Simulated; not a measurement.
# Run report: CH8N2OZr, molecular dynamics (part 1 of 3)

System: CH8N2OZr.
Method: RKS BHLYP-D4/def2-SVP.

It belongs to a series of runs on one base structure; here: dynamics from the highest image of the converged band. Figures and captions count atoms from 1; the log counts them from 0 in places.

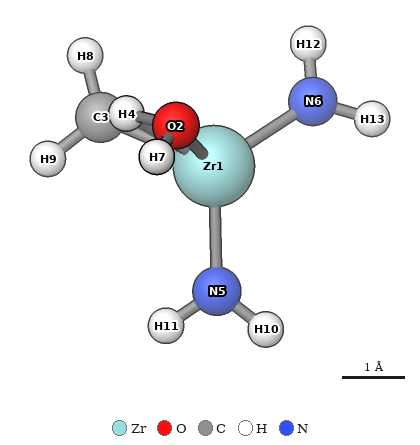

Fig. 1: The structure as given in the input (ball-and-stick view, seen at a tilt; atoms are numbered from 1 in the order of the input). Sticks mark near contacts. Bond lengths as drawn: C–H 1.09 to 1.10 Å, C–Zr 2.04 Å, H–N 1.01 Å, H–O 0.96 to 1.12 Å, H–Zr 2.10 Å, N–Zr 2.04 Å and O–Zr 2.22 Å.

## Key numbers

```json
{"quantity": "outcome", "value": "finished"}
{"quantity": "mean temperature over the second half", "value": "99 K"}
{"quantity": "trajectory", "value": "200 steps, 100 fs"}
{"quantity": "ensemble", "value": "nve"}
{"quantity": "temperature in the input", "value": "100.0 K"}
{"quantity": "time step", "value": "0.5 fs"}
{"quantity": "potential energy (last step)", "value": "−7465.0835 eV"}
{"quantity": "mean-field energy (last step)", "value": "−7464.7389 eV"}
{"quantity": "largest force (length of the vector) (last step)", "value": "0.854 eV/Å"}
{"quantity": "hardware", "value": "4 threads of Arm Neoverse N1, 16 GiB of memory available, shared host"}
{"quantity": "wall time", "value": "14 min (CPU time 52 min)"}
{"quantity": "peak memory", "value": "0.33 GiB"}
```

## Notes

So short a trajectory is not equilibrated.

## Input file
```yaml
crystal:
  periodic: [false, false, false]
  atoms:
    - { symbol: Zr, position_ang: [-0.050929, 0.320026, 0.016703] }
    - { symbol: O, position_ang: [1.323439, -0.902594, -1.226018] }
    - { symbol: C, position_ang: [0.022564, -1.428444, 1.06928] }
    - { symbol: H, position_ang: [0.946237, -1.486831, -0.347109] }
    - { symbol: "N", position_ang: [-1.815307, 0.614431, -0.966439] }
    - { symbol: "N", position_ang: [0.903519, 1.931387, 0.827558] }
    - { symbol: H, position_ang: [1.169353, -1.35043, -2.055678] }
    - { symbol: H, position_ang: [0.656073, -1.683205, 1.924982] }
    - { symbol: H, position_ang: [-0.800912, -2.148486, 0.961382] }
    - { symbol: H, position_ang: [-2.163972, 1.445968, -1.423447] }
    - { symbol: H, position_ang: [-2.556152, -0.075867, -0.982242] }
    - { symbol: H, position_ang: [1.515064, 1.857099, 1.630636] }
    - { symbol: H, position_ang: [0.851023, 2.906745, 0.570393] }
basis:
  gaussian: { orbitals: def2-SVP }
hamiltonian:
  xc: { name: BHLYP }
  dispersion: d4
md:
  timestep: 0.5
  n_steps: 200
  ensemble: nve
  temperature: 100.0
  initial_velocities: maxwell_boltzmann
  seed: 9478
```

Launch command:
```bash
dft run input.yaml --threads 4 --pin off --max-ram 5120MiB --backend cpu --events-out ev --progress --plain --runs-dir out
```

## What the program printed
```
Engine: dft, aarch64-unknown-linux-gnu
Functional definition: BHLYP
  parameter a = 0.5
  exchange = (1 - a)*b88_x + a*exact_x
  correlation = lyp_c
1418 factors; integrals over basis functions are off by at most 2.9e-4 eV
mean field evaluation 1: about -7448.3246 eV, gradient 8.8e1 eV
mean field evaluation 2: about -7431.9187 eV, gradient 1.2e2 eV
mean field evaluation 4: about -7464.5961 eV, gradient 4.4e0 eV
mean field evaluation 8: about -7464.7245 eV, gradient 4.7e-1 eV
mean field evaluation 16: about -7464.7251 eV, gradient 3.5e-4 eV
mean field -7464.72513349 eV, -274.3235888832 hartree, gradient 2.1e-5 eV, S^2 0.000000; 0 other end points of the search recorded, 0 dependent functions left out
the calculation of the forces begins
reference -7464.72537880 eV, -274.3235978984 hartree; 24, 24 occupied and 103, 103 virtual orbitals, 1418 factors
md step     0: t =     0.00 fs  T =   100.0 K  F+E_penalty+E_count = -7465.07297877 eV  E_kin = 0.142186 eV  conserved = -7464.93079277 eV  (32 SCF iters)
these checks for a lower state are left out or cut short: starts, cluster_reference, orbital_swaps, neighbouring_geometries, increment
1418 factors; integrals over basis functions are off by at most 3.0e-4 eV
mean field -7464.72352182 eV, -274.3235296557 hartree, gradient 1.6e-5 eV, S^2 0.000000; 0 other end points of the search recorded, 0 dependent functions left out
the calculation of the forces begins
reference -7464.72376716 eV, -274.3235386716 hartree; 24, 24 occupied and 103, 103 virtual orbitals, 1418 factors
md step     1: t =     0.50 fs  T =    98.8 K  F+E_penalty+E_count = -7465.07128720 eV  E_kin = 0.140539 eV  conserved = -7464.93074865 eV  (30 SCF iters, 3 dispersion substeps)
[... from here on the SCF iterations and repeated set-up lines of each step are left out, up to the last step ...]
md step     2: t =     1.00 fs  T =    95.4 K  F+E_penalty+E_count = -7465.06633146 eV  E_kin = 0.135703 eV  conserved = -7464.93062810 eV  (30 SCF iters, 3 dispersion substeps)
md step     3: t =     1.50 fs  T =    91.1 K  F+E_penalty+E_count = -7465.06000553 eV  E_kin = 0.129515 eV  conserved = -7464.93049008 eV  (30 SCF iters, 3 dispersion substeps)
md step     4: t =     2.00 fs  T =    87.3 K  F+E_penalty+E_count = -7465.05448274 eV  E_kin = 0.124084 eV  conserved = -7464.93039845 eV  (30 SCF iters, 3 dispersion substeps)
md step     5: t =     2.50 fs  T =    85.0 K  F+E_penalty+E_count = -7465.05122404 eV  E_kin = 0.120831 eV  conserved = -7464.93039272 eV  (30 SCF iters, 3 dispersion substeps)
md step     6: t =     3.00 fs  T =    84.3 K  F+E_penalty+E_count = -7465.05036172 eV  E_kin = 0.119891 eV  conserved = -7464.93047106 eV  (30 SCF iters, 3 dispersion substeps)
md step     7: t =     3.50 fs  T =    84.5 K  F+E_penalty+E_count = -7465.05072523 eV  E_kin = 0.120133 eV  conserved = -7464.93059206 eV  (30 SCF iters, 3 dispersion substeps)
md step     8: t =     4.00 fs  T =    84.2 K  F+E_penalty+E_count = -7465.05048242 eV  E_kin = 0.119788 eV  conserved = -7464.93069452 eV  (30 SCF iters, 3 dispersion substeps)
md step     9: t =     4.50 fs  T =    82.5 K  F+E_penalty+E_count = -7465.04808741 eV  E_kin = 0.117361 eV  conserved = -7464.93072652 eV  (30 SCF iters, 3 dispersion substeps)
md step    10: t =     5.00 fs  T =    79.1 K  F+E_penalty+E_count = -7465.04308234 eV  E_kin = 0.112411 eV  conserved = -7464.93067125 eV  (30 SCF iters, 3 dispersion substeps)
md step    11: t =     5.50 fs  T =    74.4 K  F+E_penalty+E_count = -7465.03635441 eV  E_kin = 0.105799 eV  conserved = -7464.93055566 eV  (30 SCF iters, 3 dispersion substeps)
md step    12: t =     6.00 fs  T =    69.8 K  F+E_penalty+E_count = -7465.02970943 eV  E_kin = 0.099271 eV  conserved = -7464.93043826 eV  (29 SCF iters, 3 dispersion substeps)
md step    13: t =     6.50 fs  T =    66.5 K  F+E_penalty+E_count = -7465.02497644 eV  E_kin = 0.094601 eV  conserved = -7464.93037515 eV  (29 SCF iters, 3 dispersion substeps)
md step    14: t =     7.00 fs  T =    65.2 K  F+E_penalty+E_count = -7465.02314530 eV  E_kin = 0.092756 eV  conserved = -7464.93038974 eV  (29 SCF iters, 3 dispersion substeps)
md step    15: t =     7.50 fs  T =    65.8 K  F+E_penalty+E_count = -7465.02400037 eV  E_kin = 0.093536 eV  conserved = -7464.93046455 eV  (29 SCF iters, 3 dispersion substeps)
md step    16: t =     8.00 fs  T =    67.4 K  F+E_penalty+E_count = -7465.02637943 eV  E_kin = 0.095821 eV  conserved = -7464.93055833 eV  (29 SCF iters, 3 dispersion substeps)
md step    17: t =     8.50 fs  T =    69.1 K  F+E_penalty+E_count = -7465.02881117 eV  E_kin = 0.098180 eV  conserved = -7464.93063069 eV  (29 SCF iters, 3 dispersion substeps)
md step    18: t =     9.00 fs  T =    70.0 K  F+E_penalty+E_count = -7465.03015324 eV  E_kin = 0.099495 eV  conserved = -7464.93065819 eV  (29 SCF iters, 3 dispersion substeps)
md step    19: t =     9.50 fs  T =    69.9 K  F+E_penalty+E_count = -7465.02996885 eV  E_kin = 0.099330 eV  conserved = -7464.93063886 eV  (29 SCF iters, 3 dispersion substeps)
md step    20: t =    10.00 fs  T =    68.9 K  F+E_penalty+E_count = -7465.02855998 eV  E_kin = 0.097970 eV  conserved = -7464.93058949 eV  (29 SCF iters, 3 dispersion substeps)
md step    21: t =    10.50 fs  T =    67.6 K  F+E_penalty+E_count = -7465.02669811 eV  E_kin = 0.096159 eV  conserved = -7464.93053878 eV  (32 SCF iters, 3 dispersion substeps)
md step    22: t =    11.00 fs  T =    66.6 K  F+E_penalty+E_count = -7465.02517092 eV  E_kin = 0.094656 eV  conserved = -7464.93051523 eV  (29 SCF iters, 3 dispersion substeps)
md step    23: t =    11.50 fs  T =    66.0 K  F+E_penalty+E_count = -7465.02434242 eV  E_kin = 0.093810 eV  conserved = -7464.93053192 eV  (29 SCF iters, 3 dispersion substeps)
md step    24: t =    12.00 fs  T =    65.7 K  F+E_penalty+E_count = -7465.02396075 eV  E_kin = 0.093384 eV  conserved = -7464.93057633 eV  (29 SCF iters, 3 dispersion substeps)
md step    25: t =    12.50 fs  T =    65.2 K  F+E_penalty+E_count = -7465.02335767 eV  E_kin = 0.092742 eV  conserved = -7464.93061535 eV  (29 SCF iters, 3 dispersion substeps)
md step    26: t =    13.00 fs  T =    64.2 K  F+E_penalty+E_count = -7465.02195375 eV  E_kin = 0.091338 eV  conserved = -7464.93061622 eV  (29 SCF iters, 3 dispersion substeps)
md step    27: t =    13.50 fs  T =    62.7 K  F+E_penalty+E_count = -7465.01974856 eV  E_kin = 0.089177 eV  conserved = -7464.93057111 eV  (30 SCF iters, 3 dispersion substeps)
md step    28: t =    14.00 fs  T =    61.1 K  F+E_penalty+E_count = -7465.01743098 eV  E_kin = 0.086925 eV  conserved = -7464.93050614 eV  (30 SCF iters, 3 dispersion substeps)
md step    29: t =    14.50 fs  T =    60.1 K  F+E_penalty+E_count = -7465.01598224 eV  E_kin = 0.085518 eV  conserved = -7464.93046471 eV  (30 SCF iters, 3 dispersion substeps)
md step    30: t =    15.00 fs  T =    60.2 K  F+E_penalty+E_count = -7465.01602536 eV  E_kin = 0.085550 eV  conserved = -7464.93047574 eV  (29 SCF iters, 3 dispersion substeps)
md step    31: t =    15.50 fs  T =    61.1 K  F+E_penalty+E_count = -7465.01739202 eV  E_kin = 0.086860 eV  conserved = -7464.93053247 eV  (29 SCF iters, 3 dispersion substeps)
md step    32: t =    16.00 fs  T =    62.3 K  F+E_penalty+E_count = -7465.01922259 eV  E_kin = 0.088624 eV  conserved = -7464.93059855 eV  (29 SCF iters, 3 dispersion substeps)
md step    33: t =    16.50 fs  T =    63.2 K  F+E_penalty+E_count = -7465.02051252 eV  E_kin = 0.089878 eV  conserved = -7464.93063404 eV  (29 SCF iters, 3 dispersion substeps)
md step    34: t =    17.00 fs  T =    63.4 K  F+E_penalty+E_count = -7465.02072231 eV  E_kin = 0.090103 eV  conserved = -7464.93061914 eV  (29 SCF iters, 3 dispersion substeps)
md step    35: t =    17.50 fs  T =    63.0 K  F+E_penalty+E_count = -7465.02008874 eV  E_kin = 0.089527 eV  conserved = -7464.93056164 eV  (29 SCF iters, 3 dispersion substeps)
md step    36: t =    18.00 fs  T =    62.6 K  F+E_penalty+E_count = -7465.01951483 eV  E_kin = 0.089027 eV  conserved = -7464.93048817 eV  (29 SCF iters, 3 dispersion substeps)
md step    37: t =    18.50 fs  T =    63.1 K  F+E_penalty+E_count = -7465.02015395 eV  E_kin = 0.089723 eV  conserved = -7464.93043131 eV  (30 SCF iters, 3 dispersion substeps)
md step    38: t =    19.00 fs  T =    65.0 K  F+E_penalty+E_count = -7465.02290162 eV  E_kin = 0.092486 eV  conserved = -7464.93041587 eV  (29 SCF iters, 3 dispersion substeps)
md step    39: t =    19.50 fs  T =    68.6 K  F+E_penalty+E_count = -7465.02800437 eV  E_kin = 0.097554 eV  conserved = -7464.93045056 eV  (29 SCF iters, 3 dispersion substeps)
md step    40: t =    20.00 fs  T =    73.4 K  F+E_penalty+E_count = -7465.03492361 eV  E_kin = 0.104399 eV  conserved = -7464.93052449 eV  (29 SCF iters, 3 dispersion substeps)
md step    41: t =    20.50 fs  T =    78.7 K  F+E_penalty+E_count = -7465.04250997 eV  E_kin = 0.111900 eV  conserved = -7464.93060977 eV  (29 SCF iters, 3 dispersion substeps)
md step    42: t =    21.00 fs  T =    83.5 K  F+E_penalty+E_count = -7465.04944198 eV  E_kin = 0.118770 eV  conserved = -7464.93067162 eV  (28 SCF iters, 3 dispersion substeps)
md step    43: t =    21.50 fs  T =    87.3 K  F+E_penalty+E_count = -7465.05476095 eV  E_kin = 0.124075 eV  conserved = -7464.93068608 eV  (32 SCF iters, 3 dispersion substeps)
md step    44: t =    22.00 fs  T =    89.7 K  F+E_penalty+E_count = -7465.05823592 eV  E_kin = 0.127582 eV  conserved = -7464.93065422 eV  (28 SCF iters, 3 dispersion substeps)
md step    45: t =    22.50 fs  T =    91.2 K  F+E_penalty+E_count = -7465.06034291 eV  E_kin = 0.129741 eV  conserved = -7464.93060200 eV  (29 SCF iters, 3 dispersion substeps)
md step    46: t =    23.00 fs  T =    92.4 K  F+E_penalty+E_count = -7465.06187495 eV  E_kin = 0.131314 eV  conserved = -7464.93056064 eV  (29 SCF iters, 3 dispersion substeps)
md step    47: t =    23.50 fs  T =    93.5 K  F+E_penalty+E_count = -7465.06347287 eV  E_kin = 0.132928 eV  conserved = -7464.93054445 eV  (28 SCF iters, 3 dispersion substeps)
md step    48: t =    24.00 fs  T =    94.8 K  F+E_penalty+E_count = -7465.06540311 eV  E_kin = 0.134858 eV  conserved = -7464.93054557 eV  (28 SCF iters, 3 dispersion substeps)
md step    49: t =    24.50 fs  T =    96.4 K  F+E_penalty+E_count = -7465.06765988 eV  E_kin = 0.137111 eV  conserved = -7464.93054922 eV  (29 SCF iters, 3 dispersion substeps)
md step    50: t =    25.00 fs  T =    98.2 K  F+E_penalty+E_count = -7465.07018334 eV  E_kin = 0.139634 eV  conserved = -7464.93054970 eV  (29 SCF iters, 3 dispersion substeps)
md step    51: t =    25.50 fs  T =   100.1 K  F+E_penalty+E_count = -7465.07295128 eV  E_kin = 0.142398 eV  conserved = -7464.93055365 eV  (29 SCF iters, 3 dispersion substeps)
md step    52: t =    26.00 fs  T =   102.2 K  F+E_penalty+E_count = -7465.07589012 eV  E_kin = 0.145320 eV  conserved = -7464.93057037 eV  (30 SCF iters, 3 dispersion substeps)
md step    53: t =    26.50 fs  T =   104.2 K  F+E_penalty+E_count = -7465.07874439 eV  E_kin = 0.148145 eV  conserved = -7464.93059969 eV  (29 SCF iters, 3 dispersion substeps)
md step    54: t =    27.00 fs  T =   105.8 K  F+E_penalty+E_count = -7465.08107722 eV  E_kin = 0.150448 eV  conserved = -7464.93062924 eV  (29 SCF iters, 3 dispersion substeps)
md step    55: t =    27.50 fs  T =   106.8 K  F+E_penalty+E_count = -7465.08245287 eV  E_kin = 0.151811 eV  conserved = -7464.93064146 eV  (29 SCF iters, 3 dispersion substeps)
md step    56: t =    28.00 fs  T =   107.0 K  F+E_penalty+E_count = -7465.08270451 eV  E_kin = 0.152081 eV  conserved = -7464.93062364 eV  (29 SCF iters, 3 dispersion substeps)
md step    57: t =    28.50 fs  T =   106.6 K  F+E_penalty+E_count = -7465.08212452 eV  E_kin = 0.151548 eV  conserved = -7464.93057671 eV  (29 SCF iters, 3 dispersion substeps)
md step    58: t =    29.00 fs  T =   106.2 K  F+E_penalty+E_count = -7465.08145135 eV  E_kin = 0.150935 eV  conserved = -7464.93051596 eV  (29 SCF iters, 3 dispersion substeps)
md step    59: t =    29.50 fs  T =   106.3 K  F+E_penalty+E_count = -7465.08163856 eV  E_kin = 0.151174 eV  conserved = -7464.93046458 eV  (28 SCF iters, 3 dispersion substeps)
md step    60: t =    30.00 fs  T =   107.6 K  F+E_penalty+E_count = -7465.08348974 eV  E_kin = 0.153043 eV  conserved = -7464.93044691 eV  (28 SCF iters, 3 dispersion substeps)
md step    61: t =    30.50 fs  T =   110.3 K  F+E_penalty+E_count = -7465.08727872 eV  E_kin = 0.156800 eV  conserved = -7464.93047901 eV  (28 SCF iters, 3 dispersion substeps)
md step    62: t =    31.00 fs  T =   113.9 K  F+E_penalty+E_count = -7465.09249925 eV  E_kin = 0.161940 eV  conserved = -7464.93055925 eV  (28 SCF iters, 3 dispersion substeps)
md step    63: t =    31.50 fs  T =   117.6 K  F+E_penalty+E_count = -7465.09789985 eV  E_kin = 0.167239 eV  conserved = -7464.93066118 eV  (29 SCF iters, 3 dispersion substeps)
md step    64: t =    32.00 fs  T =   120.4 K  F+E_penalty+E_count = -7465.10190090 eV  E_kin = 0.171161 eV  conserved = -7464.93074012 eV  (28 SCF iters, 3 dispersion substeps)
md step    65: t =    32.50 fs  T =   121.3 K  F+E_penalty+E_count = -7465.10328468 eV  E_kin = 0.172529 eV  conserved = -7464.93075553 eV  (29 SCF iters, 3 dispersion substeps)
md step    66: t =    33.00 fs  T =   120.4 K  F+E_penalty+E_count = -7465.10181708 eV  E_kin = 0.171122 eV  conserved = -7464.93069545 eV  (33 SCF iters, 3 dispersion substeps)
md step    67: t =    33.50 fs  T =   118.0 K  F+E_penalty+E_count = -7465.09843180 eV  E_kin = 0.167847 eV  conserved = -7464.93058496 eV  (29 SCF iters, 3 dispersion substeps)
md step    68: t =    34.00 fs  T =   115.6 K  F+E_penalty+E_count = -7465.09484587 eV  E_kin = 0.164372 eV  conserved = -7464.93047360 eV  (29 SCF iters, 3 dispersion substeps)
md step    69: t =    34.50 fs  T =   114.2 K  F+E_penalty+E_count = -7465.09279406 eV  E_kin = 0.162383 eV  conserved = -7464.93041126 eV  (28 SCF iters, 3 dispersion substeps)
md step    70: t =    35.00 fs  T =   114.5 K  F+E_penalty+E_count = -7465.09325048 eV  E_kin = 0.162824 eV  conserved = -7464.93042614 eV  (29 SCF iters, 3 dispersion substeps)
md step    71: t =    35.50 fs  T =   116.4 K  F+E_penalty+E_count = -7465.09598255 eV  E_kin = 0.165469 eV  conserved = -7464.93051378 eV  (29 SCF iters, 3 dispersion substeps)
md step    72: t =    36.00 fs  T =   118.8 K  F+E_penalty+E_count = -7465.09962152 eV  E_kin = 0.168984 eV  conserved = -7464.93063781 eV  (29 SCF iters, 3 dispersion substeps)
md step    73: t =    36.50 fs  T =   120.6 K  F+E_penalty+E_count = -7465.10223455 eV  E_kin = 0.171492 eV  conserved = -7464.93074304 eV  (29 SCF iters, 3 dispersion substeps)
md step    74: t =    37.00 fs  T =   120.6 K  F+E_penalty+E_count = -7465.10218981 eV  E_kin = 0.171413 eV  conserved = -7464.93077730 eV  (29 SCF iters, 3 dispersion substeps)
md step    75: t =    37.50 fs  T =   118.3 K  F+E_penalty+E_count = -7465.09896397 eV  E_kin = 0.168247 eV  conserved = -7464.93071690 eV  (29 SCF iters, 3 dispersion substeps)
md step    76: t =    38.00 fs  T =   114.6 K  F+E_penalty+E_count = -7465.09349959 eV  E_kin = 0.162916 eV  conserved = -7464.93058351 eV  (29 SCF iters, 3 dispersion substeps)
md step    77: t =    38.50 fs  T =   110.7 K  F+E_penalty+E_count = -7465.08785644 eV  E_kin = 0.157416 eV  conserved = -7464.93044081 eV  (29 SCF iters, 3 dispersion substeps)
md step    78: t =    39.00 fs  T =   108.2 K  F+E_penalty+E_count = -7465.08422814 eV  E_kin = 0.153865 eV  conserved = -7464.93036314 eV  (29 SCF iters, 3 dispersion substeps)
md step    79: t =    39.50 fs  T =   107.9 K  F+E_penalty+E_count = -7465.08380054 eV  E_kin = 0.153407 eV  conserved = -7464.93039312 eV  (29 SCF iters, 3 dispersion substeps)
md step    80: t =    40.00 fs  T =   109.4 K  F+E_penalty+E_count = -7465.08610894 eV  E_kin = 0.155596 eV  conserved = -7464.93051282 eV  (28 SCF iters, 3 dispersion substeps)
md step    81: t =    40.50 fs  T =   111.6 K  F+E_penalty+E_count = -7465.08931158 eV  E_kin = 0.158657 eV  conserved = -7464.93065486 eV  (29 SCF iters, 3 dispersion substeps)
md step    82: t =    41.00 fs  T =   112.9 K  F+E_penalty+E_count = -7465.09121464 eV  E_kin = 0.160470 eV  conserved = -7464.93074460 eV  (29 SCF iters, 3 dispersion substeps)
```
